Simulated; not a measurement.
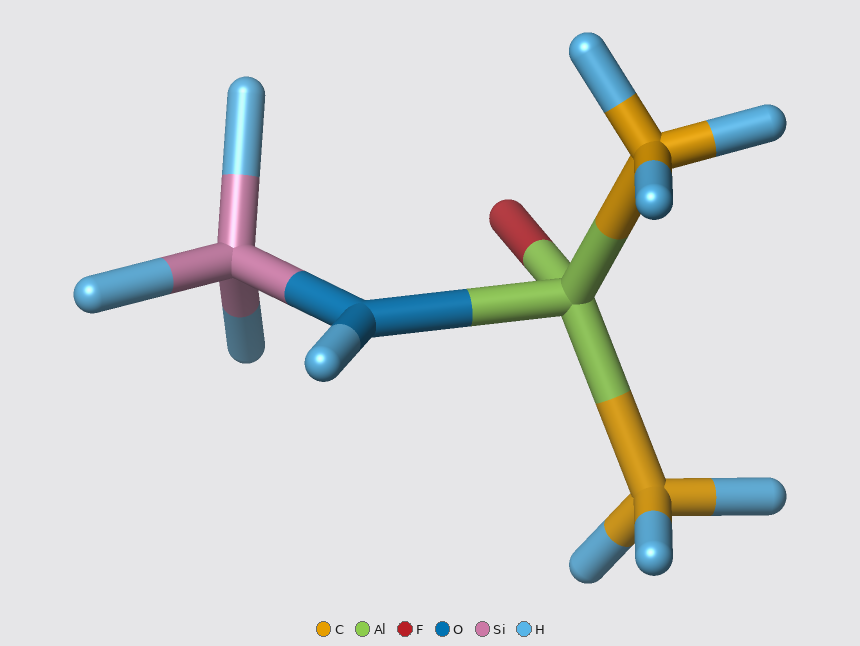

Starting geometry of the run.

Input file:

```yaml
crystal:
  periodic: [false, false, false]
  atoms:
    - {symbol: C, position_ang: [-0.088612, -1.784582, 1.414702]}
    - {symbol: Al, position_ang: [0.289575, -0.648928, -0.130794]}
    - {symbol: C, position_ang: [2.110395, -0.344418, -0.773691]}
    - {symbol: F, position_ang: [-0.918417, -0.635020, -1.334472]}
    - {symbol: O, position_ang: [-0.410983, 1.125912, 0.331918]}
    - {symbol: Si, position_ang: [-1.723148, 1.710253, -0.601130]}
    - {symbol: H, position_ang: [0.164830, -2.830727, 1.212754]}
    - {symbol: H, position_ang: [-1.145619, -1.761421, 1.697393]}
    - {symbol: H, position_ang: [0.494190, -1.491318, 2.295066]}
    - {symbol: H, position_ang: [2.147747, 0.397333, -1.577565]}
    - {symbol: H, position_ang: [2.554237, -1.264849, -1.167939]}
    - {symbol: H, position_ang: [2.777058, 0.001190, 0.024413]}
    - {symbol: H, position_ang: [-0.084977, 1.693607, 1.032930]}
    - {symbol: H, position_ang: [-1.316638, 1.908840, -2.002029]}
    - {symbol: H, position_ang: [-1.959310, 3.036718, 0.033375]}
    - {symbol: H, position_ang: [-2.913227, 0.864811, -0.410430]}
basis:
  gaussian: {orbitals: def2-SVP}
hamiltonian: {xc: {name: r2SCAN}, dispersion: rvv10}
md: {timestep: 0.5 fs, n_steps: 30, ensemble: nve, temperature: 1500, initial_velocities: maxwell_boltzmann, seed: 230}
```

It was started with:

```sh
dft run in.yaml --threads 2 --pin off --events-out ev --progress --plain --max-ram 32768MiB --backend cpu
```

Result (its end):

```
mean field -21461.11537054 eV, -788.6814430009 hartree, gradient 2.5e-5 eV, S^2 0.000000; 1 other end points of the search recorded, 0 dependent functions left out
the calculation of the forces begins
reference -21461.11538448 eV, -788.6814435132 hartree; 33, 33 occupied and 109, 109 virtual orbitals, 1576 factors
md step    30: t =    15.00 fs  T =   964.1 K  F+E_penalty+E_count = -21461.11537054 eV  E_kin = 1.744620 eV  conserved = -21459.37075038 eV  (30 SCF iters)
Total energy: -21461.11538448 eV, -788.6814435132 hartree
Atom 0 at    -0.129049    -1.766453     1.539892 Å, force     0.843818    -1.686140    -0.198746 eV/Å
Atom 1 at     0.363333    -0.713707    -0.166616 Å, force    -0.521193     1.000833     0.517681 eV/Å
Atom 2 at     2.152867    -0.317852    -0.851074 Å, force    -0.834467    -0.873971     0.634998 eV/Å
Atom 3 at    -0.877608    -0.668949    -1.418427 Å, force     0.583957    -0.390881     0.962982 eV/Å
Atom 4 at    -0.415874     1.181250     0.346176 Å, force     0.025114     0.062611     2.271179 eV/Å
Atom 5 at    -1.771091     1.761437    -0.561908 Å, force     0.586102     0.149270    -0.381127 eV/Å
Atom 6 at    -0.017005    -2.936484     1.473645 Å, force     0.064928     1.884670    -0.173670 eV/Å
Atom 7 at    -1.167567    -1.639611     1.275237 Å, force    -1.411255    -0.020800     0.337913 eV/Å
Atom 8 at    -0.021128    -1.586668     2.664395 Å, force     0.121252     0.384155    -1.427799 eV/Å
Atom 9 at     2.231997     0.321444    -1.738179 Å, force     0.093511    -0.235398    -0.147452 eV/Å
Atom 10 at     2.401413    -1.393044    -1.017915 Å, force     0.627389     0.452399    -0.484908 eV/Å
Atom 11 at     2.790642     0.040011    -0.034700 Å, force     0.228634     0.068755     0.036387 eV/Å
Atom 12 at    -0.562453     1.350117     1.348276 Å, force     0.506443    -0.424162    -2.285234 eV/Å
Atom 13 at    -1.490510     1.730944    -2.026693 Å, force    -0.137786    -0.192786     0.316745 eV/Å
Atom 14 at    -1.955063     3.192262    -0.215105 Å, force     0.051574     0.182784     0.214855 eV/Å
Atom 15 at    -2.846312     1.011690     0.061466 Å, force    -0.828021    -0.361338    -0.193805 eV/Å
Dipole moment:    -0.266575     0.457094     0.422323 e Å
```

The run converged.

Cost: the run behind this (16 atoms in its input) took 5.2 min (wall time) on 2 threads (processor not recorded). The program was a development build.
